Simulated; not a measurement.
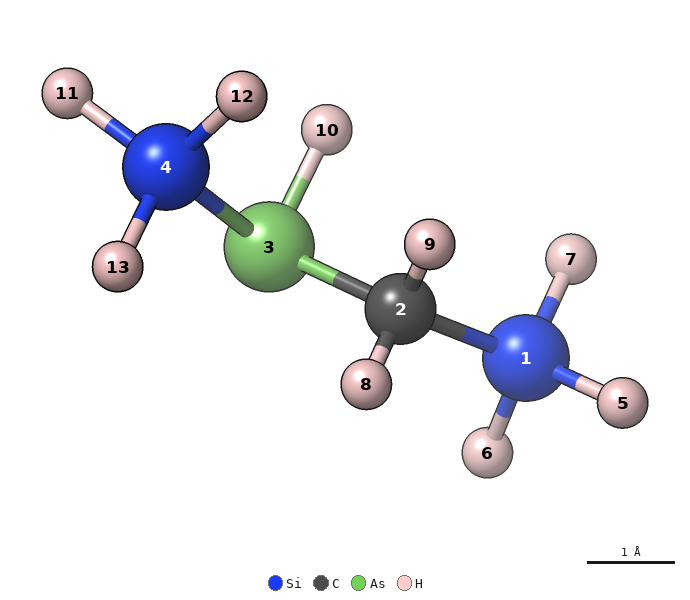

Orthographic view. Distant atoms are faded towards the background colour. The computed structure is the end point of a PBE-D4/def2-SVP optimisation. No frequency run is at hand to confirm it as a minimum.

Write the connection table.

Si1: C2, H5, H6, H7
C2: Si1, As3, H8, H9
As3: C2, Si4, H10
Si4: As3, H11, H12, H13
(terminal hydrogens appear only as neighbours)

The run behind this (13 atoms in its input) took 8.1 s of wall time on 4 threads of Arm Neoverse V1. The host was shared with other jobs. The program was a development build.
